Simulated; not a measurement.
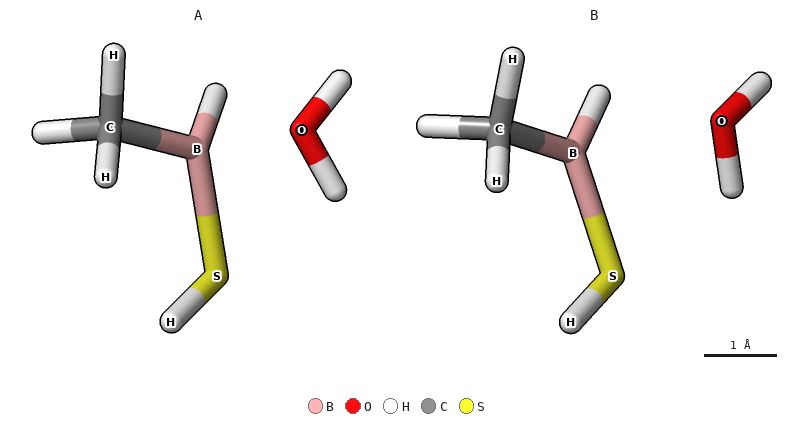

Two geometries of CH7BOS, drawn at one scale. One is the start of a relaxation, the other its converged end. The picture is a stick view, seen at a tilt.

Level of theory: RKS B3LYP-D4/6-31G*. Set-up: no spin polarisation; force threshold 0.03 eV/Å; at most 50 steps.

Which geometry has the lower energy?

Answer. Structure A is the relaxed one. The run was meant to prepare an end point of a later path (reaction) calculation, from a guessed geometry; whether the relaxed structure still is that end point isn't judged here. The O atom moves most after the best rigid fit: 0.43 Å. Largest moves by element: O 0.43 Å, H 0.34 Å, B 0.34 Å, C 0.11 Å, S 0.01 Å. Near-neighbour distances that change, for instance: B–O 2.606 → 1.840 Å, B–S 1.867 → 1.889 Å, B–C 1.563 → 1.583 Å, H–O 0.988 → 0.978 Å. Bond angles that change, for instance: C–B–S 123.5° → 119.1°, C–B–H 123.6° → 119.8°, H–O–H 103.4° → 105.7°. The energy falls by 10.2 kJ/mol in 8 accepted moves (9 points after the start). Largest force component: 0.7 eV/Å at the start, 0.018 eV/Å at the end. The line search rejected the trial step at point 1 of the run, counted from 0.

Limits of the set-up: the start holds two separate molecules, 2.6 Å apart at their closest, whose relative position is a soft coordinate.

A run of the B3LYP-D4/6-31G* relaxation behind this (11 atoms in its input) took 38 s of wall time on one thread of Arm Neoverse V2, with a peak memory of 0.15 GiB. The command was `dft run input.yaml --threads 1 --pin off --max-ram 2048MiB --backend cpu --events-out ev --progress --plain --runs-dir out`. The host was shared, so the time is rough. The program was a development build.
